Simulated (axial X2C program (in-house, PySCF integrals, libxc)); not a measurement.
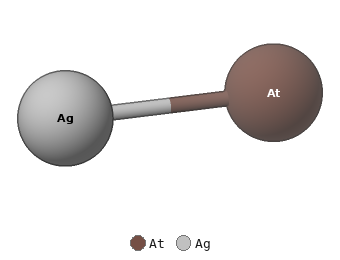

The molecule at the reference distance of 2.673 Å.

## Run report: AtAg⁻, relativistic diatomic calculation

System: AtAg⁻. The reference is closed-shell AtAg; the roots are the vertical energy changes on adding an electron to it, which gives states of AtAg⁻. The distance is the PBE0 minimum at charge 0.
Method: EOM-EA-CCSD, two-component X2C with atomic mean-field Coulomb and Gaunt terms, At dyall-acv3z, Ag dyall-acv3z (cores contracted) (axial X2C program (in-house, PySCF integrals, libxc)).

**Input file**
```
{"zs": [85, 47], "q": -1, "bas": ["dyall-acv3z", "dyall-acv3z"], "r0": 2.75, "eom": "ea", "thr": -1.0, "nmax": 92, "grid": [1, 0.96, 1.045, 0.92, 1.09, 1.15], "rq": 0}
```

The line is the task of a batch: nuclear charges, charge, bases, a first guess of the distance and further settings. This report covers the levels named above. The log is that of the reference distance 2.673 Å.

Hardware: 1 thread of Arm Neoverse V1, 24 GiB of memory available, shared host.

The run was one of a batch that the task file lists, launched with:
```bash
python <driver script> task.json out
```

**Output**
```
two-component X2C + atomic mean field  HF
basis functions 323  fitting functions 1607  grid points 5804
iter        total energy     max residual
   1     -28183.863839235     3.44e+01
   2     -28185.342950514     3.28e+01
   3     -28186.315028238     3.15e+01
   4     -28187.679044206     2.12e+01
   5     -28188.806040238     3.96e+00
   6     -28188.952778518     1.81e+00
   7     -28189.036480568     1.49e+00
   8     -28189.066669644     1.25e+00
   9     -28189.096657758     5.31e-01
  10     -28189.109951960     3.32e-01
  11     -28189.116344688     2.18e-01
  12     -28189.118776113     8.14e-02
  13     -28189.119763618     6.19e-02
  14     -28189.120165061     4.33e-02
  15     -28189.120285815     1.40e-02
  16     -28189.120331131     1.09e-02
  17     -28189.120349344     8.00e-03
  18     -28189.120354389     3.44e-03
  19     -28189.120355726     1.79e-03
  20     -28189.120356154     8.36e-04
  21     -28189.120356283     5.55e-04
  22     -28189.120356329     3.04e-04
  23     -28189.120356342     1.46e-04
  24     -28189.120356345     1.03e-04
  25     -28189.120356346     5.61e-05
  26     -28189.120356346     1.79e-05
  27     -28189.120356346     1.04e-05
  28     -28189.120356346     4.37e-06
  29     -28189.120356346     3.38e-06
  30     -28189.120356346     1.43e-06
converged
one-electron -40114.65576051  Coulomb 11723.51084112  exact exchange -563.07344506  xc functional 0.00000000  nuclear repulsion 790.89523293  atomic mean-field constant -25.79722483
correlated 18  virtual 362  natural virtual 84  E(MP2) -0.545219336  MP2 remainder -0.123025870
iter   CCSD correlation   residual
   1     -0.398337056   1.29e-01
   2     -0.406759421   4.91e-02
   3     -0.408560654   2.40e-02
   4     -0.408535711   1.13e-02
   5     -0.408661213   5.23e-03
   6     -0.408683403   1.84e-03
   7     -0.408677363   7.13e-04
   8     -0.408682303   2.53e-04
   9     -0.408680974   9.76e-05
  10     -0.408680907   3.87e-05
  11     -0.408680665   1.72e-05
  12     -0.408680574   8.14e-06
  13     -0.408680548   3.81e-06
  14     -0.408680531   1.85e-06
(T) -0.008442170517746091  T1 0.0319  D1 0.0901  max T2 0.053
EOM-EA-CCSD roots
2*Omega      energy/Eh   energy/eV  one-particle weight
    1      -0.04364020     -1.1875      0.966
    1       0.00892913      0.2430      0.996
    1       0.01023648      0.2785      0.996
    1       0.02121209      0.5772      0.993
    1       0.03856805      1.0495      0.982
    3       0.01062359      0.2891      0.996
    3       0.04095644      1.1145      0.982
    3       0.08046506      2.1896      0.990
    3       0.14807766      4.0294      0.001
    5       0.09922951      2.7002      0.989
    5       0.16168123      4.3996      0.000
    7       0.16892287      4.5966      0.000
```

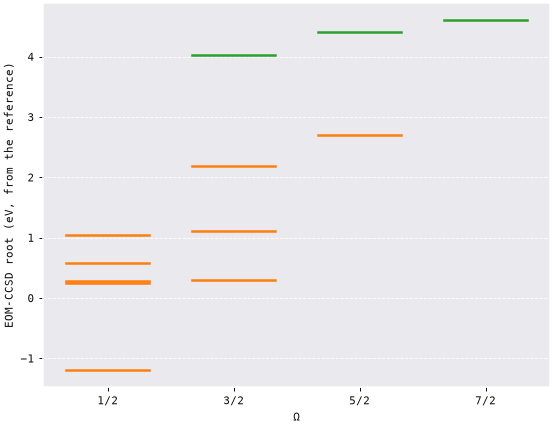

EOM-CCSD roots by Ω at 2.67 Å; roots whose one-particle weight is under 0.8 have the second colour. The lowest has Ω = 1/2 and lies at −1.188 eV, with one-particle weight 0.97. 3 of the 12 roots are less well described at this level.

**Results in brief**

- outcome: converged
- HF energy of the reference AtAg: −28189.12036 hartree
- MP2 energy of the reference AtAg: −28189.66558 hartree
- CCSD energy of the reference AtAg (with the MP2 share of the virtual spinors left out of the coupled-cluster step): −28189.65206 hartree
- CCSD(T) energy of the reference AtAg: −28189.66050 hartree
- T1 diagnostic (spinor form; for a closed shell √2 times the usual value): 0.032
- wall time: 25 s
- peak memory: 1.2 GiB
